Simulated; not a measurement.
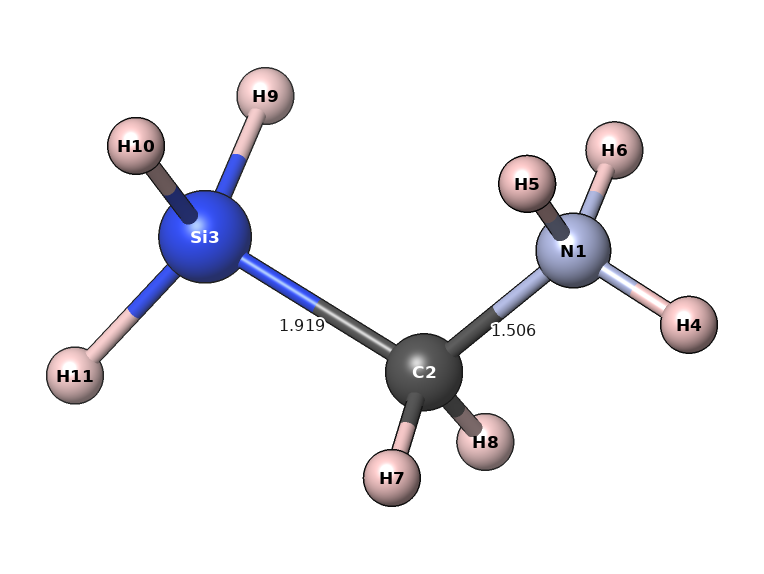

The numbers beside the sticks are distances in Å. Sticks don't show bond order. Charge +1, singlet. Computed geometry: PBE0-D4/def2-TZVP optimisation. No frequency run is at hand to confirm it as a minimum.

### Assign a bond order to each marked bond.

N1–C2 single; C2–Si3 single. This is one Lewis structure.

### Write the SMILES.

[NH3+]C[SiH3]

The PBE0-D4/def2-TZVP relaxation behind this (11 atoms in its input) needed 21 s of wall time on 2 threads of Arm Neoverse V2. The host was shared, so the time is rough. The program was a development build.
